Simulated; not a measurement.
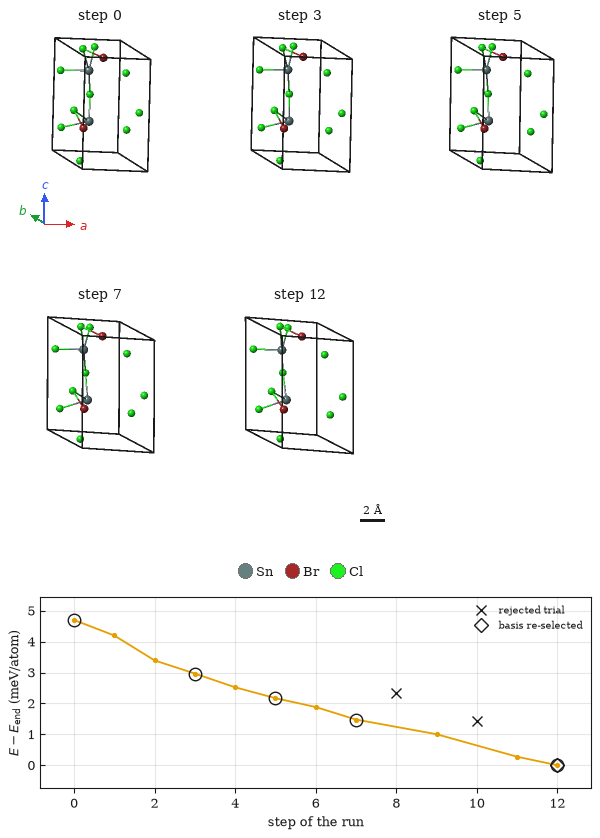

Frames of a relaxation of a crystal of SnBrCl3 (a generated structure, set up in P1) (coarse preliminary run), marked on the history of the run. The picture is a ball-and-stick view of the cell of the calculation, seen slightly off an axis.

The calculation used DFT PBE, scalar-relativistic, plane waves, PAW. Set-up: plane-wave cutoff 420 eV; k-point mesh 4 × 4 × 2; occupations gaussian; smearing width 0.1 eV; no spin polarisation; cell and atoms relaxed; force threshold 0.04 eV/Å; at most 70 steps.

> Describe the path.

After 9 accepted moves (12 points after the start) the energy has fallen by 4.7 meV per atom. Largest force component: 0.05 eV/Å at the start, 0.02 eV/Å at the end. Pressure: 0.09 GPa at the start and 0.00 GPa at the end. The line search rejected the trial steps at points 8, 10 of the run, counted from 0. The SCF was repeated once at an unchanged geometry on a basis and grid sized afresh for the cell, which shifted the energy by 0.3 meV per atom at most. The largest move relative to the cell is that of a Cl atom, 0.37 Å along [3 −3 −2]. Largest moves by element: Cl 0.37 Å, Br 0.30 Å, Sn 0.25 Å. The drawn cell changes as follows: a 5.628 → 6.100 Å (+8.4 %), b 7.353 → 7.238 Å (−1.6 %), c 10.006 → 10.025 Å (+0.2 %), α 94.1° → 93.2°, β 93.2° → 95.9°, γ 103.0° → 111.4°; the volume changes by +1.7 %. Among the contacts that change: Cl–Sn 3.093 → 3.028 Å, Cl–Sn 2.839 → 2.871 Å, Br–Cl 2.411 → 2.395 Å, Br–Cl 2.427 → 2.442 Å. Among the angles between lasting bonds that change: Cl–Sn–Cl 86.8° → 89.6°, Cl–Br–Cl 176.3° → 178.5°. The space group stays P1 (No. 1). Cost: 5.9 min on 1 thread of Intel(R) Xeon(R) Platinum 8488C (Sapphire Rapids), with other jobs on the host, peak memory 0.75 GiB. Energy changes below include the shifts from bases selected anew. From step 0 to 3: a Cl atom moves most (0.11 Å), volume +3.6 %, energy −1.7 meV per atom. From step 3 to 5: Cl atoms move most (0.10 Å), volume +1.8 %, energy −0.8 meV per atom. From step 5 to 7: a Cl atom moves most (0.13 Å), volume −0.9 %, energy −0.7 meV per atom. From step 7 to 12: a Cl atom moves most (0.10 Å), volume −2.8 %, energy −1.5 meV per atom.

| step | E − E(0), meV/atom | largest force component, eV/Å | pressure, GPa | volume, Å³/atom | note |
| --- | --- | --- | --- | --- | --- |
| 0 | 0.00 | 0.0499 | 0.09 | 40.130 |  |
| 1 | -0.50 | 0.0780 | 0.06 | 40.709 |  |
| 2 | -1.31 | 0.0525 | 0.02 | 41.338 |  |
| 3 | -1.73 | 0.0235 | -0.01 | 41.581 |  |
| 4 | -2.18 | 0.0333 | -0.05 | 41.970 |  |
| 5 | -2.53 | 0.0261 | -0.03 | 42.326 |  |
| 6 | -2.82 | 0.0479 | -0.01 | 42.347 |  |
| 7 | -3.22 | 0.0684 | 0.00 | 41.958 |  |
| 8 | -2.36 | 0.1228 | -0.12 | 40.720 | rejected |
| 9 | -3.70 | 0.0627 | 0.02 | 41.183 |  |
| 10 | -3.26 | 0.1333 | -0.02 | 40.621 | rejected |
| 11 | -4.43 | 0.0197 | -0.01 | 40.796 |  |
| 12 | -4.70 | 0.0198 | 0.00 | 40.796 | same geometry, new basis |
